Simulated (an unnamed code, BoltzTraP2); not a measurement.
# LiCuBr2 (invented, alpha-NaFeO2 type): deformation potentials from strained cells

What does a small strain do to the gap and valleys of LiCuBr2 (invented, alpha-NaFeO2 type)? The cell was relaxed beforehand at this level; its volume lies 5.7 % under that of the starting entry.

Method: DFT PBEsol, scalar-relativistic, plane waves, PAW, in the unnamed code.

## (1) Set-up

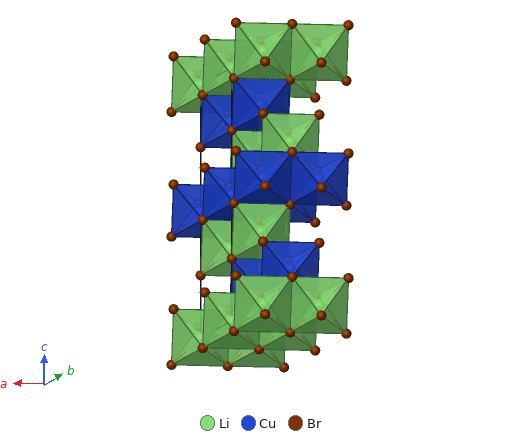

The cell as given, from a free direction (lithium green, copper blue, bromine brown). 1×2×1 cells are drawn. This picture shows the conventional cell, with its axes. Some periodic images of atoms are drawn too.

## (2) Tight relaxation

The runs that follow take small differences, which need a base closer to rest than an ordinary relaxation gives.

Input file input.yaml:

```yaml
crystal:
  lattice:
    - [1.9008310394, 1.0974454737, 6.0955497282]
    - [-1.9008310394, 1.0974454737, 6.0955497282]
    - [0.0, -2.1948904631, 6.0955498154]
  atoms:
    - { symbol: Li, position: [1.0, 0.0, 0.0] }
    - { symbol: Cu, position: [0.5, 0.5, 0.5] }
    - { symbol: Br, position: [0.2466387649, 0.2466387649, 0.2466387649] }
    - { symbol: Br, position: [0.7533612351, 0.7533612351, 0.7533612351] }
kpoints:
  mp_grid: { grid: [9, 9, 9] }
hamiltonian:
  xc: pbesol
scf:
  occupations: { method: fixed }
output:
  forces: true
  stress: true
  eigenvalues: true
relax:
  adjacent_minimum: "off"
  f_tol: 0.001
  max_steps: 60
  cell: { stress_tol: 0.01 }
```

Launch:

```sh
$ dft run input.yaml --threads 2 --pin off --max-ram 5120MiB --backend cpu --events-out ev --progress --plain --runs-dir out
```

Numbers of over 12 decimals in the logs are rounded to 6 here.

Output:

```text
[...]
cell:  # Å, volume = 76.2988 Å³
    - [1.901272, 1.097700, 6.093102]
    - [-1.901272, 1.097700, 6.093102]
    - [0, -2.195400, 6.093102]
  atoms:
    - { symbol: Li, position: [1.0, 1.1102230246251565e-16, 0.0] }
    - { symbol: Cu, position: [0.500000, 0.500000, 0.500000] }
    - { symbol: Br, position: [0.246631, 0.246631, 0.246631] }
    - { symbol: Br, position: [0.753369, 0.753369, 0.753369] }
[key lines of the parts left out:]
SCF converged after 7 iterations
Free energy (F): -12267.867691 eV
Fermi energy:    6.859616 eV
P = ⅓ Tr σ = 0.0004 GPa (0.004 kbar)
```

The job ended after 23 s (2 threads of Arm Neoverse N1, shared host; peak memory 0.44 GiB; 46 s of CPU time).

Little changed from the start: no atom moved by 0.005 Å and no cell edge by 0.1 %.

Numbers from this step:

```yaml
free_energy: -12267.8677 eV
pressure: 4.05e-4 GPa
energy_per_atom: -3066.9669 eV
volume_per_atom: 19.07 Å³
vbm_k: 0, 0.4444, 0.4444
cbm_k: 0, 0, 0
gap_on_the_ground_state_mesh: 1.697 eV
direct_gap_on_the_ground_state_mesh: 1.808 eV
```

## (3) Effective masses

Central differences along 13 directions give the curvature at each extremum. Two step lengths are used, which the caption names.

Input file input.yaml:

```yaml
crystal:
  lattice:
    - [1.9012719911, 1.0977000572, 6.0931018622]
    - [-1.9012719911, 1.0977000572, 6.0931018622]
    - [0.0, -2.1953996304, 6.0931019494]
  atoms:
    - { symbol: Li, position: [1.0, 0.0, 0.0] }
    - { symbol: Cu, position: [0.5, 0.5, 0.5] }
    - { symbol: Br, position: [0.2466310166, 0.2466310166, 0.2466310166] }
    - { symbol: Br, position: [0.7533689834, 0.7533689834, 0.7533689834] }
kpoints:
  mp_grid: { grid: [9, 9, 9] }
hamiltonian:
  xc: pbesol
scf:
  occupations: { method: gaussian, width: 0.01 }
  n_extra_bands: 10
output:
  eigenvalues: true
  eigenstates:
    kpoints:
      - [0.0, 0.0, 0.0]
      - [0.002420775, -0.002420775, 0.0]
      - [0.001397635, 0.001397635, -0.00279527]
      - [0.007757978, 0.007757978, 0.007757978]
      - [0.002700023, -0.000723469, -0.001976554]
      - [0.000723469, -0.002700023, 0.001976554]
      - [0.007197465, 0.003773973, 0.005485719]
      - [-0.003773973, -0.007197465, -0.005485719]
      [... 204 more points cut here ...]
checkpoint:
  read: start.run
  write: ck
  compress: false
  write_wavefunctions: false
  write_every: 100000
```

Output:

```text
Warning: checkpoint.read: basis.xc_grid differs: saved 2, current 1 (points along each axis for each point of the dense box; where the key is left out runs that use forces, runs that use the stress, dielectric runs by a finite field, finite-displacement phonons, runs of phonons.displacement_patterns under a GGA or a meta-GGA, phonons by method: dfpt, dielectric runs by the response, runs on support functions, runs on [...]
[...]
--- Band table (eV; the first three rows and the last of 85) ---
  k-point 0: bands = [... 14 lower, 5.7134, 5.8400, 6.7490, 6.7490, 8.5567, 10.0425, 12.6662, 12.6662, ... 6 higher]
  k-point 1: bands = [... 14 lower, 5.8059, 5.9045, 6.5723, 6.6876, 9.1322, 10.6303, 12.4330, 12.9943, ... 6 higher]
  k-point 2: bands = [... 14 lower, 5.9195, 5.9845, 6.4865, 6.5895, 10.0689, 11.2126, 12.8015, 13.7944, ... 6 higher]
  k-point 84: bands = [... 14 lower, 5.7962, 5.9560, 6.5739, 6.7727, 10.2967, 11.1493, 12.8939, 13.7006, ... 6 higher]
[key lines of the parts left out:]
SCF converged after 2 iterations
Free energy (F): -12267.867717 eV
Fermi energy:    7.708236 eV
```

Wall time 19 s (2 threads); peak memory 0.46 GiB; 37 s of CPU time.

Numbers from this step:

```
gap                             : 1.680 eV
least direct gap at the extrema : 1.808 eV
```

Principal masses from central differences at 0.008 and 0.03 1/Å; none where several bands meet, where no mass tensor could be fitted or where the gap at the point is too small for a parabola; further search points (duplicates, points on the flank of a listed extremum, points without a mass tensor) are left out. Band extrema:

```
      band  point  k1    k2    k3  valleys in the zone  degeneracy  E - E_VBM (eV)  direct gap there (eV)  m1 (m_e)  m2 (m_e)  m3 (m_e)  DOS mass of one valley (m_e)  conductivity mass (m_e)  non-parabolicity (1/eV)
conduction      Γ   0     0     0                    1           1            1.68                  1.808     0.262     0.263     0.263                         0.263                    0.263                        -
conduction      F   0  -0.5  -0.5                    3           1           2.125                  2.125     0.467     0.475     0.902                         0.585                    0.561                        -
   valence      F   0  -0.5  -0.5                    3           1               0                  2.125     0.548      1.74      4.32                           1.6                     1.14                        -
```

The refined gap is 1.680 eV, 17 meV under the value on the ground-state mesh, which misses an extremum.

## (4) Strained cell: uniform, +0.5 %

Uniform scaling of the cell gives the volume potentials and the stiffness against it.

The cell differs from the one that the last finished run ended in (a 6.477 → 6.509 Å, b 6.477 → 6.509 Å, c 6.477 → 6.509 Å).

Input file input.yaml:

```yaml
crystal:
  lattice:
    - [1.9107783511, 1.1031885575, 6.1235673715]
    - [-1.9107783511, 1.1031885575, 6.1235673715]
    - [0.0, -2.2063766285, 6.1235674592]
  atoms:
    - { symbol: Li, position: [1.0, 0.0, 0.0] }
    - { symbol: Cu, position: [0.5, 0.5, 0.5] }
    - { symbol: Br, position: [0.2466310166, 0.2466310166, 0.2466310166] }
    - { symbol: Br, position: [0.7533689834, 0.7533689834, 0.7533689834] }
kpoints:
  mp_grid: { grid: [6, 6, 6] }
hamiltonian:
  xc: pbesol
scf:
  occupations: { method: gaussian, width: 0.01 }
  n_extra_bands: 7
output:
  forces: true
  stress: true
  eigenvalues: true
  eigenstates:
    kpoints:
      - [0.0, 0.0, 0.0]
      - [0.0, 0.5, 0.5]
      - [0.5, 0.0, 0.5]
      - [0.5, 0.5, 0.0]
      - [0.0, 0.5, 0.5]
      - [0.5, 0.0, 0.5]
      - [0.5, 0.5, 0.0]
  write_potential: true
  volumetric_format: npy
relax:
  adjacent_minimum: "off"
  f_tol: 0.002
  max_steps: 30
```

Output:

```text
[...]
--- Relaxed structure (4 steps of the walk, 4 accepted, 0 SCFs on fresh bases) ---
  F+E_penalty+E_count = -12267.86436095 eV   max|allowed force component| = 2.327e-5 eV/Å
  atoms:
    - { symbol: Li, position: [1.0, 5.551115123125783e-17, 5.551115123125783e-17] }
    - { symbol: Cu, position: [0.500000, 0.500000, 0.500000] }
    - { symbol: Br, position: [0.246307, 0.246307, 0.246307] }
    - { symbol: Br, position: [0.753693, 0.753693, 0.753693] }
[key lines of the parts left out:]
SCF converged after 2 iterations
Free energy (F): -12267.864361 eV
Fermi energy:    7.505806 eV
P = ⅓ Tr σ = -0.5999 GPa (-5.999 kbar)
```

Elapsed: 13 s, on 2 threads; peak memory 0.39 GiB.

Relaxation path:

```csv
step,energy less that of the first step (eV),largest force component (eV/Å)
1,0.0000,0.0338
2,-0.0002,0.0131
3,-0.0002,0.0000
4,-0.0002,0.0000
```

Forces are held to the 12 operations that the run works with; a distortion that breaks them can't arise in this run.

Final coordinates:

```xyz
4
Lattice="1.9108 1.1032 6.1236 -1.9108 1.1032 6.1236 0.0000 -2.2064 6.1236" Properties=species:S:1:pos:R:3 pbc="T T T"
Li    1.9108    1.1032    6.1236
Cu    0.0000    0.0000    9.1854
Br    0.0000    0.0000    4.5248
Br    0.0000    0.0000   13.8459
```

From the run's Fermi level; bands 1 to 18 are filled. Levels at the listed points:

```
 k1   k2   k3  band 16 (eV)  band 17 (eV)  band 18 (eV)  band 19 (eV)  band 20 (eV)  band 21 (eV)
  0    0    0        -1.814       -0.9272       -0.9272        0.8116         2.359         4.983
  0  0.5  0.5        -1.702       -0.8728       -0.8116         1.313         2.474         4.524
0.5    0  0.5        -1.702       -0.8728       -0.8116         1.313         2.474         4.524
0.5  0.5    0        -1.702       -0.8728       -0.8116         1.313         2.474         4.524
  0  0.5  0.5        -1.702       -0.8728       -0.8116         1.313         2.474         4.524
0.5    0  0.5        -1.702       -0.8728       -0.8116         1.313         2.474         4.524
0.5  0.5    0        -1.702       -0.8728       -0.8116         1.313         2.474         4.524
```

The pressure is -0.60 GPa.

## (5) Strained cell: uniform, -0.5 %

The same strain reversed: the difference of the two runs gives the linear term.

The cell differs from the one that the last finished run ended in (a 6.509 → 6.444 Å, b 6.509 → 6.444 Å, c 6.509 → 6.444 Å).

input.yaml: that of step 4 with these lines changed.

```diff
@@ -2,5 +2,5 @@
   lattice:
-    - [1.9107783511, 1.1031885575, 6.1235673715]
-    - [-1.9107783511, 1.1031885575, 6.1235673715]
-    - [0.0, -2.2063766285, 6.1235674592]
+    - [1.8917656312, 1.092211557, 6.0626363529]
+    - [-1.8917656312, 1.092211557, 6.0626363529]
+    - [0.0, -2.1844226322, 6.0626364397]
   atoms:
```

Output:

```text
[...]
Crystal: 4 atoms, lattice volume = 75.160 Å³
Basis set: ecut = 420 eV, 1467 PW (Γ), FFT grids on a1−a2, a2, −a2+a3, exchange–correlation on 54×90×54 points (8 copies of the dense FFT grid, shifted against one another)
Bands: 25, of which v1, the nominal top of the filled ones, is band 18 counted from 1 (17 counted from 0)
Symmetry: 12 space group operations
[...]
--- Relaxed structure (3 steps of the walk, 3 accepted, 0 SCFs on fresh bases) ---
  F+E_penalty+E_count = -12267.86412214 eV   max|allowed force component| = 5.064e-5 eV/Å
  atoms:
    - { symbol: Li, position: [1.0, 0.0, 0.0] }
    - { symbol: Cu, position: [0.5, 0.5, 0.5] }
    - { symbol: Br, position: [0.246979, 0.246979, 0.246979] }
    - { symbol: Br, position: [0.753021, 0.753021, 0.753021] }
[key lines of the parts left out:]
SCF converged after 5 iterations
Free energy (F): -12267.864122 eV
Fermi energy:    7.933510 eV
P = ⅓ Tr σ = 0.6674 GPa (6.674 kbar)
```

Elapsed: 11 s, on 2 threads; peak memory 0.38 GiB.

Relaxation path:

| step | energy less that of the first step (eV) | largest force component (eV/Å) |
| --- | --- | --- |
| 1 | 0.0000 | 0.0394 |
| 2 | -0.0002 | 0.0128 |
| 3 | -0.0002 | 0.0001 |

The run keeps the 12 symmetry operations that it works with, so distortions that break them were not tested.

The relaxed structure:

```cif
data_structure
_symmetry_space_group_name_H-M 'P 1'
_symmetry_Int_Tables_number 1
_cell_length_a 6.4442
_cell_length_b 6.4442
_cell_length_c 6.4442
_cell_angle_alpha 34.143
_cell_angle_beta 34.143
_cell_angle_gamma 34.143
_cell_volume 75.16
loop_
_atom_site_label
_atom_site_type_symbol
_atom_site_fract_x
_atom_site_fract_y
_atom_site_fract_z
_atom_site_occupancy
Li1 Li 0.00000 0.00000 0.00000 1
Cu2 Cu 0.50000 0.50000 0.50000 1
Br3 Br 0.24698 0.24698 0.24698 1
Br4 Br 0.75302 0.75302 0.75302 1
```

From the run's Fermi level; bands 1 to 18 are filled. Levels at the listed points:

| k1 | k2 | k3 | band 16 (eV) | band 17 (eV) | band 18 (eV) | band 19 (eV) | band 20 (eV) | band 21 (eV) |
| --- | --- | --- | --- | --- | --- | --- | --- | --- |
| 0 | 0 | 0 | -1.942 | -1.01 | -1.01 | 0.8688 | 2.291 | 4.913 |
| 0 | 0.5 | 0.5 | -1.815 | -0.9457 | -0.8689 | 1.255 | 2.416 | 4.427 |
| 0.5 | 0 | 0.5 | -1.815 | -0.9457 | -0.8689 | 1.255 | 2.416 | 4.427 |
| 0.5 | 0.5 | 0 | -1.815 | -0.9457 | -0.8689 | 1.255 | 2.416 | 4.427 |
| 0 | 0.5 | 0.5 | -1.815 | -0.9457 | -0.8689 | 1.255 | 2.416 | 4.427 |
| 0.5 | 0 | 0.5 | -1.815 | -0.9457 | -0.8689 | 1.255 | 2.416 | 4.427 |
| 0.5 | 0.5 | 0 | -1.815 | -0.9457 | -0.8689 | 1.255 | 2.416 | 4.427 |

The pressure is 0.67 GPa.

First to last step the energy falls by 0.000 eV; the largest move, 0.006 Å, is that of Br4 and 1 other atom alike.

## (6) Strained cell: along x, +0.5 %

A stretch along x gives the potentials and stresses for that axis.

input.yaml: that of step 5 with these lines changed.

```diff
@@ -2,5 +2,5 @@
   lattice:
-    - [1.8917656312, 1.092211557, 6.0626363529]
-    - [-1.8917656312, 1.092211557, 6.0626363529]
-    - [0.0, -2.1844226322, 6.0626364397]
+    - [1.9107783511, 1.0977000572, 6.0931018622]
+    - [-1.9107783511, 1.0977000572, 6.0931018622]
+    - [0.0, -2.1953996304, 6.0931019494]
   atoms:
```

Output:

```text
[...]
Crystal: 4 atoms, lattice volume = 76.680 Å³
Basis set: ecut = 420 eV, 1491 PW (Γ), FFT grids on a1−a2, a2, −a2+a3, exchange–correlation on 54×90×54 points (8 copies of the dense FFT grid, shifted against one another)
Bands: 25, of which v1, the nominal top of the filled ones, is band 18 counted from 1 (17 counted from 0)
Symmetry: 4 space group operations
[...]
--- Relaxed structure (4 steps of the walk, 4 accepted, 0 SCFs on fresh bases) ---
  F+E_penalty+E_count = -12267.86617717 eV   max|allowed force component| = 4.425e-4 eV/Å
  atoms:
    - { symbol: Li, position: [1.0, 1.1102230246251565e-16, 0.0] }
    - { symbol: Cu, position: [0.5, 0.5, 0.5] }
    - { symbol: Br, position: [0.247413, 0.247413, 0.244788] }
    - { symbol: Br, position: [0.752587, 0.752587, 0.755212] }
[key lines of the parts left out:]
SCF converged after 5 iterations
Free energy (F): -12267.866177 eV
Fermi energy:    7.647942 eV
P = ⅓ Tr σ = -0.2005 GPa (-2.005 kbar)
```

Wall time 27 s (2 threads); peak memory 0.42 GiB; 53 s of CPU time.

The steps of the relaxation:

```
step  energy less that of the first step (eV)  largest force component (eV/Å)
   1                                   0.0000                          0.0100
   2                                   0.0000                          0.0037
   3                                   0.0000                          0.0030
   4                                   0.0000                          0.0004
```

Forces are held to the 4 operations that the run works with; a distortion that breaks them can't arise in this run.

Final coordinates:

```xyz
4
Lattice="1.9108 1.0977 6.0931 -1.9108 1.0977 6.0931 0.0000 -2.1954 6.0931" Properties=species:S:1:pos:R:3 pbc="T T T"
Li    1.9108    1.0977    6.0931
Cu    0.0000    0.0000    9.1397
Br    0.0000    0.0058    4.5065
Br    0.0000   -0.0058   13.7728
```

From the run's Fermi level; bands 1 to 18 are filled. Levels at the listed points:

```csv
k1,k2,k3,band 16 (eV),band 17 (eV),band 18 (eV),band 19 (eV),band 20 (eV),band 21 (eV)
0,0,0,-1.857,-0.9656,-0.9498,0.827,2.323,4.913
0,0.5,0.5,-1.744,-0.8955,-0.8373,1.297,2.466,4.495
0.5,0,0.5,-1.744,-0.8955,-0.8373,1.297,2.466,4.495
0.5,0.5,0,-1.744,-0.908,-0.827,1.286,2.44,4.486
0,0.5,0.5,-1.744,-0.8955,-0.8373,1.297,2.466,4.495
0.5,0,0.5,-1.744,-0.8955,-0.8373,1.297,2.466,4.495
0.5,0.5,0,-1.744,-0.908,-0.827,1.286,2.44,4.486
```

## (7) Strained cell: along x, -0.5 %

The opposite sign, so that central differences cancel the even orders.

input.yaml: that of step 6 with these lines changed.

```diff
@@ -2,4 +2,4 @@
   lattice:
-    - [1.9107783511, 1.0977000572, 6.0931018622]
-    - [-1.9107783511, 1.0977000572, 6.0931018622]
+    - [1.8917656312, 1.0977000572, 6.0931018622]
+    - [-1.8917656312, 1.0977000572, 6.0931018622]
     - [0.0, -2.1953996304, 6.0931019494]
```

Output:

```text
[...]
Crystal: 4 atoms, lattice volume = 75.917 Å³
Basis set: ecut = 420 eV, 1483 PW (Γ), FFT grids on a1−a2, a2, −a2+a3, exchange–correlation on 54×90×54 points (8 copies of the dense FFT grid, shifted against one another)
Bands: 25, of which v1, the nominal top of the filled ones, is band 18 counted from 1 (17 counted from 0)
Symmetry: 4 space group operations
[...]
--- Relaxed structure (5 steps of the walk, 5 accepted, 0 SCFs on fresh bases) ---
  F+E_penalty+E_count = -12267.86606386 eV   max|allowed force component| = 2.957e-4 eV/Å
  atoms:
    - { symbol: Li, position: [1.0, 0.0, -5.551115123125783e-17] }
    - { symbol: Cu, position: [0.5, 0.5, 0.5] }
    - { symbol: Br, position: [0.246002, 0.246002, 0.248255] }
    - { symbol: Br, position: [0.753998, 0.753998, 0.751745] }
[key lines of the parts left out:]
SCF converged after 5 iterations
Free energy (F): -12267.866064 eV
Fermi energy:    7.792848 eV
P = ⅓ Tr σ = 0.2293 GPa (2.293 kbar)
```

It took 33 s on 2 threads; peak memory 0.42 GiB; 65 s of CPU time.

Step by step:

```
step  energy less that of the first step (eV)  largest force component (eV/Å)
   1                                   0.0000                          0.0133
   2                                   0.0000                          0.0045
   3                                   0.0000                          0.0028
   4                                   0.0000                          0.0022
   5                                   0.0000                          0.0003
```

Forces are held to the 4 operations that the run works with; a distortion that breaks them can't arise in this run.

Final coordinates:

```cif
data_structure
_symmetry_space_group_name_H-M 'P 1'
_symmetry_Int_Tables_number 1
_cell_length_a 6.4738
_cell_length_b 6.4738
_cell_length_c 6.4765
_cell_angle_alpha 34.106
_cell_angle_beta 34.106
_cell_angle_gamma 33.982
_cell_volume 75.92
loop_
_atom_site_label
_atom_site_type_symbol
_atom_site_fract_x
_atom_site_fract_y
_atom_site_fract_z
_atom_site_occupancy
Li1 Li 0.00000 0.00000 0.00000 1
Cu2 Cu 0.50000 0.50000 0.50000 1
Br3 Br 0.24600 0.24600 0.24825 1
Br4 Br 0.75400 0.75400 0.75175 1
```

From the run's Fermi level; bands 1 to 18 are filled. Levels at the listed points:

| k1 | k2 | k3 | band 16 (eV) | band 17 (eV) | band 18 (eV) | band 19 (eV) | band 20 (eV) | band 21 (eV) |
| --- | --- | --- | --- | --- | --- | --- | --- | --- |
| 0 | 0 | 0 | -1.903 | -0.9921 | -0.9767 | 0.8469 | 2.322 | 4.922 |
| 0 | 0.5 | 0.5 | -1.777 | -0.9291 | -0.8469 | 1.267 | 2.42 | 4.452 |
| 0.5 | 0 | 0.5 | -1.777 | -0.9291 | -0.8469 | 1.267 | 2.42 | 4.452 |
| 0.5 | 0.5 | 0 | -1.777 | -0.9158 | -0.8585 | 1.278 | 2.446 | 4.462 |
| 0 | 0.5 | 0.5 | -1.777 | -0.9291 | -0.8469 | 1.267 | 2.42 | 4.452 |
| 0.5 | 0 | 0.5 | -1.777 | -0.9291 | -0.8469 | 1.267 | 2.42 | 4.452 |
| 0.5 | 0.5 | 0 | -1.777 | -0.9158 | -0.8585 | 1.278 | 2.446 | 4.462 |

(Continued in part 2 of 2.)

[Launcher and loader lines and one remark on files are left out of these logs.]

[Logs are printed without paths, hosts, clocks, repeated set-up lines and the standing remarks that a program may print on its own settings, such as how far it seeks lower states.]

[Hosts, paths, dates, database ids (printed as entryN), source tags and the programs' standing remarks are cut or masked in the printed files.]
